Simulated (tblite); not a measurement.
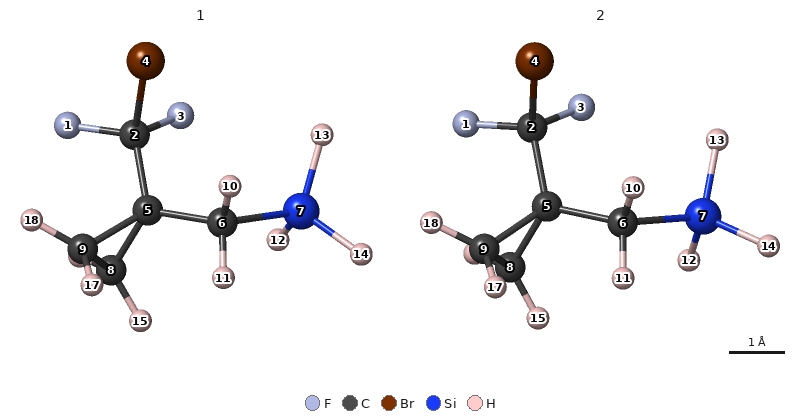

Two geometries of C5H9BrF2Si, drawn at one scale. One is the start of a relaxation, the other its converged end. Style: ball-and-stick. Shown face on.

All numbers below come from GFN2-xTB geometry optimisation, gas phase in tblite 0.8.0. 

Question: Which one is relaxed?

Answer: Structure 1 is the relaxed one. Over 90 geometry steps the energy falls by 16.6 kJ/mol. An H atom moves most after the best rigid fit: 0.43 Å. Largest moves by element: H 0.43 Å, Br 0.24 Å, F 0.18 Å, C 0.15 Å, Si 0.10 Å. Near-neighbour distances that change, for instance: C–C 1.543 → 1.499 Å, Br–C 1.943 → 1.980 Å, C–Si 1.883 → 1.917 Å, H–Si 1.486 → 1.462 Å. Among the angles between lasting bonds that change: F–C–Br 110.4° → 106.4°, C–C–Si 118.8° → 114.9°, F–C–C 109.4° → 113.2°.

The GFN2-xTB geometry optimisation behind this (18 atoms in its input) took 0.81 s of wall time on one thread of Arm Neoverse V1, with a peak memory of 0.18 GiB. The host was shared, so the time is rough.
